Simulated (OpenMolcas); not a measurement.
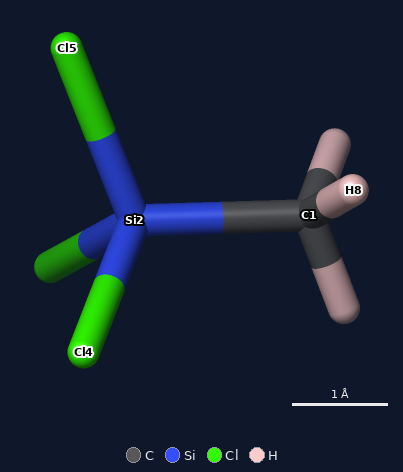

The structure as given in the input (stick view, seen at a tilt; atoms are numbered from 1 in the order of the input).

**Excited-state calculation of CH3Cl3Si (part 1 of 2)**

The run: excited-state calculation of CH3Cl3Si, SMILES C[Si](Cl)(Cl)Cl. Method and program: RASSCF/STO-3G (OpenMolcas 26.06).

The geometry comes from this level: PBE0-D4/def2-TZVP.

### Input file
```
* CH3Cl3Si RASSCF

&gateway
  coord=geom.xyz
  basis=STO-3G
  group=NoSym

&seward

&rasscf
  fileorb=$CurrDir/step2.RasOrb
  spin=1
  nactel=6 1 0
  inactive=34
  ras1=2
  ras2=3
  ciroot=3 3 1
  orblisting=Nothing
  orbappear=Compact
```

### File geom.xyz
```
8

C     -0.728900    -0.279600     0.686100
Si     0.568900     0.197900    -0.528700
Cl     2.360400    -0.640000    -0.033600
Cl     0.065900    -0.429500    -2.402200
Cl     0.801200     2.223000    -0.573800
H     -0.844500    -1.365200     0.700800
H     -0.448300     0.061100     1.684800
H     -1.682600     0.175200     0.410800
```

Hardware: 1 thread of AMD EPYC (Zen 3), 192 GiB of memory available, shared host.

Run as:
```bash
export MOLCAS_MEM=1860
pymolcas step8.inp > step8.log
```

### Output
```
--- Start Module: gateway ---

                                              &GATEWAY

                       available to each process: 1.9 GB of memory, 1 thread

++    Symmetry information:
      ---------------------

                    Character Table for C1

                             E
                    a        1  x, y, xy, Rz, z, xz, Ry, yz, Rx, I
--

++    Basis set information:
      ----------------------

      Basis set label: C.STO-3G.........

      Electronic valence basis set:
      ------------------
      Associated Effective Charge   6.000000 au
      Associated Actual Charge      6.000000 au
      Nuclear Model: Point charge

      Shell  nPrim  nBasis  Cartesian Spherical Contaminant
         s       6       2        X
         p       3       1        X

      Basis set label: SI.STO-3G.........

      Electronic valence basis set:
      ------------------
      Associated Effective Charge  14.000000 au
      Associated Actual Charge     14.000000 au
      Nuclear Model: Point charge

      Shell  nPrim  nBasis  Cartesian Spherical Contaminant
         s       9       3        X
         p       6       2        X

      Basis set label: CL.STO-3G.........

      Electronic valence basis set:
      ------------------
      Associated Effective Charge  17.000000 au
      Associated Actual Charge     17.000000 au
      Nuclear Model: Point charge

      Shell  nPrim  nBasis  Cartesian Spherical Contaminant
         s       9       3        X
         p       6       2        X

      Basis set label: H.STO-3G.........

      Electronic valence basis set:
      ------------------
      Associated Effective Charge   1.000000 au
      Associated Actual Charge      1.000000 au
      Nuclear Model: Point charge

      Shell  nPrim  nBasis  Cartesian Spherical Contaminant
         s       3       1        X
--

++    Molecular structure info:
      -------------------------

                    ************************************************
                    **** Cartesian Coordinates / bohr, angstrom ****
                    ************************************************

     Center  Label                x              y              z                     x              y              z
        1      C1              -1.377421      -0.528367       1.296541             -0.728900      -0.279600       0.686100
        2      SI2              1.075065       0.373977      -0.999098              0.568900       0.197900      -0.528700
        3      CL3              4.460510      -1.209425      -0.063495              2.360400      -0.640000      -0.033600
        4      CL4              0.124533      -0.811637      -4.539500              0.065900      -0.429500      -2.402200
        5      CL5              1.514049       4.200861      -1.084325              0.801200       2.223000      -0.573800
        6      H6              -1.595874      -2.579854       1.324320             -0.844500      -1.365200       0.700800
        7      H7              -0.847164       0.115462       3.183811             -0.448300       0.061100       1.684800
        8      H8              -3.179653       0.331080       0.776299             -1.682600       0.175200       0.410800

                    ***************************************
                    *    InterNuclear Distances / bohr    *
                    ***************************************

               1 C1            2 SI2           3 CL3           4 CL4           5 CL5           6 H6
    1 C1       0.000000
    2 SI2      3.478344        0.000000
    3 CL3      6.032825        3.852758        0.000000
    4 CL4      6.032867        3.852744        6.244482        0.000000
    5 CL5      6.032804        3.852923        6.244591        6.244528        0.000000
    6 H6       2.063272        4.610564        6.362695        6.361665        7.839087        0.000000
    7 H7       2.063365        4.610696        6.361739        7.839212        6.362609        3.359018
    8 H8       2.063332        4.610478        7.839037        6.362482        6.361444        3.358902

               7 H7            8 H8
    7 H7       0.000000
    8 H8       3.359033        0.000000

                    *******************************************
                    *    InterNuclear Distances / angstrom    *
                    *******************************************

               1 C1            2 SI2           3 CL3           4 CL4           5 CL5           6 H6
    1 C1       0.000000
    2 SI2      1.840660        0.000000
    3 CL3      3.192433        2.038792        0.000000
    4 CL4      3.192456        2.038784        3.304437        0.000000
    5 CL5      3.192422        2.038879        3.304495        3.304462        0.000000
    6 H6       1.091836        2.439806        3.366993        3.366448        4.148266        0.000000
    7 H7       1.091886        2.439875        3.366487        4.148332        3.366948        1.777516
    8 H8       1.091868        2.439760        4.148240        3.366880        3.366331        1.777454

               7 H7            8 H8
    7 H7       0.000000
    8 H8       1.777524        0.000000

                    **************************************
                    *    Valence Bond Angles / degree    *
                    **************************************
                          Atom centers                 Phi
                      6 H6       1 C1       7 H7       108.97
                      6 H6       1 C1       8 H8       108.97
                      7 H7       1 C1       8 H8       108.97
--

            Nuclear Potential Energy            440.29733354 au

--- Stop Module: gateway /rc=_RC_ALL_IS_WELL_ ---

--- Start Module: seward ---

                                              &SEWARD

                       available to each process: 1.9 GB of memory, 1 thread

               SEWARD will generate:
                  Multipole Moment integrals up to order  2
                  Kinetic Energy integrals
                  Nuclear Attraction integrals (point charge)
                  One-Electron Hamiltonian integrals
                  Velocity integrals
                  Orbital angular momentum around (  1.4953   0.5287  -1.3924 )
                  Velocity quadrupole around (  1.4953   0.5287  -1.3924 )
                  Two-Electron Repulsion integrals

                   Integrals are discarded if absolute value <: 1.00E-14
                   Integral cutoff threshold is set to       <: 1.00E-16

            Nuclear Potential Energy            440.29733354 au

      Basis set specifications :
      Symmetry species         a
      Basis functions           44

--- Stop Module: seward /rc=_RC_ALL_IS_WELL_ ---
--- Module seward spent 1 second ---

--- Start Module: rasscf ---

                                              &RASSCF

                       available to each process: 1.9 GB of memory, 1 thread

      Header of the ONEINT file:
      --------------------------

      OrdInt status: non-squared

      Cartesian coordinates in angstrom:
      -----------------------------------------------------
      No.  Label        X            Y            Z
      -----------------------------------------------------
       1   C1        -0.72890000  -0.27960000   0.68610000
       2   SI2        0.56890000   0.19790000  -0.52870000
       3   CL3        2.36040000  -0.64000000  -0.03360000
       4   CL4        0.06590000  -0.42950000  -2.40220000
       5   CL5        0.80120000   2.22300000  -0.57380000
       6   H6        -0.84450000  -1.36520000   0.70080000
       7   H7        -0.44830000   0.06110000   1.68480000
       8   H8        -1.68260000   0.17520000   0.41080000
      -----------------------------------------------------
      Nuclear repulsion energy =  440.29733354

++    Wave function specifications:
      -----------------------------

      Number of closed shell electrons          68
      Number of electrons in active shells       6
      Max number of holes in RAS1 space          1
      Max nr of electrons in RAS3 space          0
      Number of inactive orbitals               34
      Number of active orbitals                  5
      Number of secondary orbitals               5
      Spin quantum number                      0.0
      State symmetry                             1
--

++    Orbital specifications:
      -----------------------

      Symmetry species                           1
                                                 a
      Frozen orbitals                            0
      Inactive orbitals                         34
      Active orbitals                            5
      RAS1 orbitals                              2
      RAS2 orbitals                              3
      RAS3 orbitals                              0
      Secondary orbitals                         5
      Deleted orbitals                           0
      Number of basis functions                 44
--

++    CI expansion specifications:
      ----------------------------

      Number of CSFs                            22
      Number of spin combinations               24
      Number of determinants                    45
      Number of root(s) required                 3
      Root chosen for geometry opt.              3
      CI roots used                              1     2     3
      weights                                0.333 0.333 0.333
      highest root included in the CI            3
      max. size of the explicit Hamiltonian     22
--

++    Optimization specifications:
      ----------------------------

      RASSCF algorithm: Conventional
      Maximum number of macro iterations       200
      Maximum number of SX iterations          100
      Threshold for RASSCF energy            1.000E-08
      Threshold for max MO rotation          1.000E-01
      Threshold for max BLB element          1.000E-04
      Level shift parameter                  5.000E-01
      Make Quasi-Newton update
--

      The MO-coefficients are taken from the file:
      step2.RasOrb
      Title: RASSCF average (pseudo-natural) orbitals

      Total molecular charge    0.00

      ************************************************************************************************************************
      *                                            Wave function control section                                             *
      ************************************************************************************************************************

                                         RASSCF iterations: Energy and convergence statistics
                                         ----------------------------------------------------
```

Cost: the OpenMolcas run behind this (8 atoms in its input) took 7.5 s of wall time on one thread of AMD EPYC 7R43 (Zen 3). The machine was shared, so the time is rough.
